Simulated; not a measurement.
```csv
atom,x (Å),y (Å),z (Å)
O,2.1390,0.2997,-1.0291
C,0.9002,0.6239,-0.7039
C,-0.1513,0.1181,-0.0030
Ga,-0.9908,-1.2440,1.0780
B,-0.2896,1.4440,-0.6684
Cl,-1.2631,2.8264,-1.0263
H,2.3588,-0.5616,-0.6494
H,-1.8113,-2.3698,0.3671
H,-0.8919,-1.1367,2.6351
```

Geometry: PBE0-D4/def2-TZVP.

These are results of RKS PBE0-D4/def2-TZVPP, not measurements.

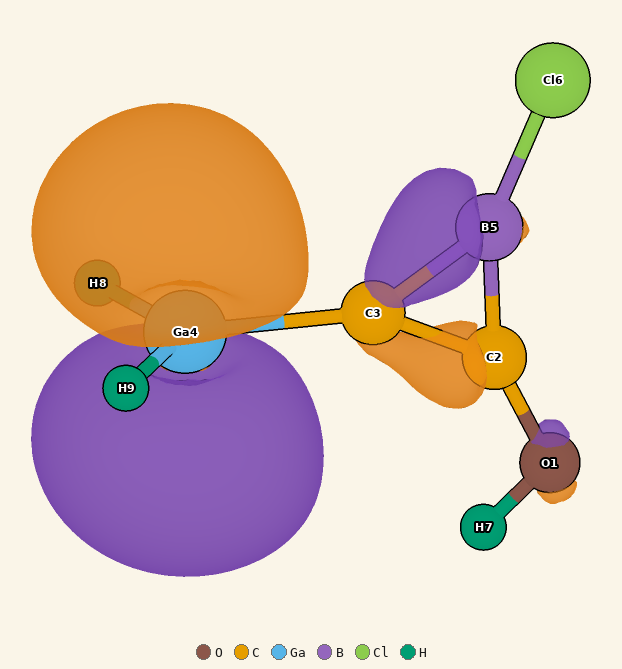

C2H3BClGaO (SMILES OC1=[C]([GaH2])B1Cl). The LUMO at ±0.1 Å⁻³ᐟ² (orange and purple are the two phases), seen at a tilt.

### What is the character of this orbital?

Its weight (Hirshfeld) is mainly on Ga4 (about 75 %) and C3 (about 5 %). Its energy is −1.83 eV.

The PBE0-D4/def2-TZVPP single point behind this (9 atoms in its input) took 5.5 s on 2 threads of AMD EPYC 7R13. The host was shared, so the time is rough. The program was a development build.
